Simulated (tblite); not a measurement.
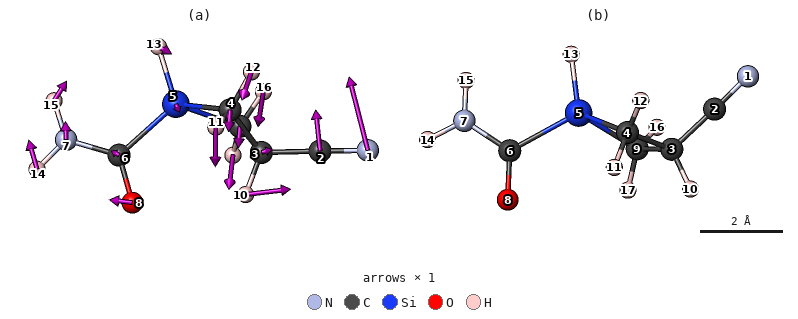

The structure of C5H8N2OSi before (left) and after (right) a relaxation, at one scale. The purple arrows give the displacements, at their true length.

Style: ball-and-stick. Shown face on.

The calculation used GFN2-xTB geometry optimisation, gas phase (tblite). 

> What changed between the two?

N1 moves most after the best rigid fit: 1.90 Å. By element the largest moves are N 1.90 Å, H 1.13 Å, C 1.05 Å, O 0.59 Å, Si 0.24 Å. Some distances before and after: Si5–C6 1.868 → 1.919 Å, C3–C4 1.589 → 1.551 Å, C3–C9 1.579 → 1.550 Å, N1–C2 1.173 → 1.144 Å. Bond angles that change, for instance: Si5–C9–H16 112.0° → 118.2°, C4–C3–C9 94.2° → 100.0°, Si5–C4–H12 113.1° → 118.1°. Among other motions, torsion angles change about C3–C9 by about 45°, C3–C4 by about 45°, Si5–C9 by about 35°. Over 108 geometry steps the energy falls by 8.78 kcal/mol.

Cost: the GFN2-xTB geometry optimisation behind this (17 atoms in its input) needed 1.4 s on one thread of Arm Neoverse N1, with a peak memory of 0.18 GiB. The host was shared, so the time is rough.
